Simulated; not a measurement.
## Electronic structure of H$_{5}$NSi···CN (doublet) in real space

```xyz
9

H    -0.8365   -0.9157    0.8895
N     0.0309   -0.6766    0.4048
Si    0.0671   -0.0987   -1.2846
C     0.0000    1.1934    1.5873
N    -0.3394    1.4203    2.7006
H     0.8509   -1.0676    0.8781
H     0.0533   -1.2623   -2.2393
H     1.3350    0.6757   -1.4588
H    -1.1615    0.7313   -1.4776
```

Theory: UKS PBE/def2-SVP.

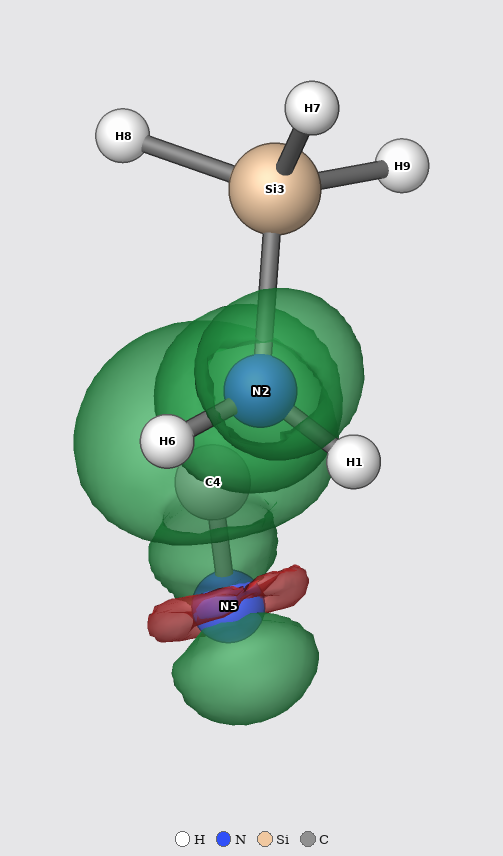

Figure 1. Isosurfaces of the spin density at +0.02 (green) and −0.02 e/Å³ (red), seen at an oblique angle.

**Where is the unpaired spin?**

The unpaired spin (1 electron) lies mostly on C4 (about 0.5), N2 (about 0.3) and N5 (about 0.1), in electrons by Hirshfeld's partition.

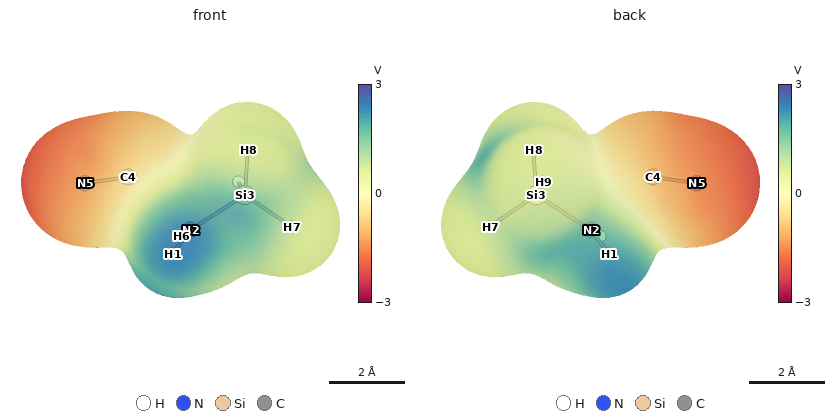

Figure 2. The molecular electrostatic potential painted on the density surface at 0.002 e/bohr³, seen from the front and from behind; red is negative and blue positive.

**Describe the electrostatic potential map.**

The most negative region (about −2.1 V, or −48 kcal/mol for a unit charge) lies over N5, the most positive (about +2.5 V, or +58 kcal/mol for a unit charge) over H6. N5 is a likely acceptor of a hydrogen bond.

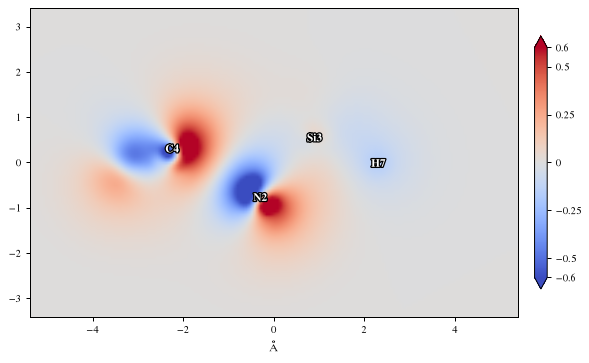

Figure 3. The HOMO (α) on the plane of atoms N2, Si3 and H7 (values in Å⁻³ᐟ²; the overall sign is arbitrary).

**Describe this orbital and give its energy.**

By Hirshfeld shares it lies mainly on C4 (about 40 %), N2 (about 30 %) and N5 (about 20 %). Its energy is −5.64 eV.

Run time: the PBE/def2-SVP relaxation behind this (9 atoms in its input) took 50 s of wall time on 2 threads of Intel Xeon Platinum 8259CL (Skylake/Cascade Lake), with a peak memory of 0.2 GiB. Launch command: `dft run input.yaml --threads 2 --pin off --max-ram 3072MiB --backend cpu --events-out ev --progress --plain --runs-dir out`. The host was shared with other jobs. The program was a development build.
